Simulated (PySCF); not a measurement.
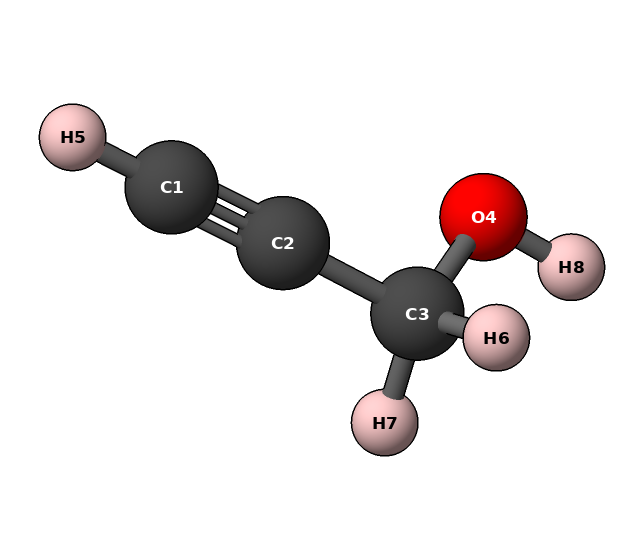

The questions are on isotropic NMR shieldings of the H atoms. The computed structure is the end point of a PBE0-D3(BJ)/def2-TZVP optimisation. No frequency run is at hand to confirm it as a minimum. Level of theory: GIAO WP04/pcSseg-2 NMR shielding, non-relativistic, IEF-PCM chloroform (PySCF 2.14.0).

Give the isotropic NMR shieldings of the H atoms atom by atom.

```csv
atom,σ (ppm)
H5,29.70
H6,27.36
H7,27.36
H8,30.59
```

The WP04/pcSseg-2 NMR shielding run behind this (8 atoms in its input) needed 11 s of wall time on one thread of Arm Neoverse V1, with a peak memory of 0.97 GiB. The host was shared with other jobs.
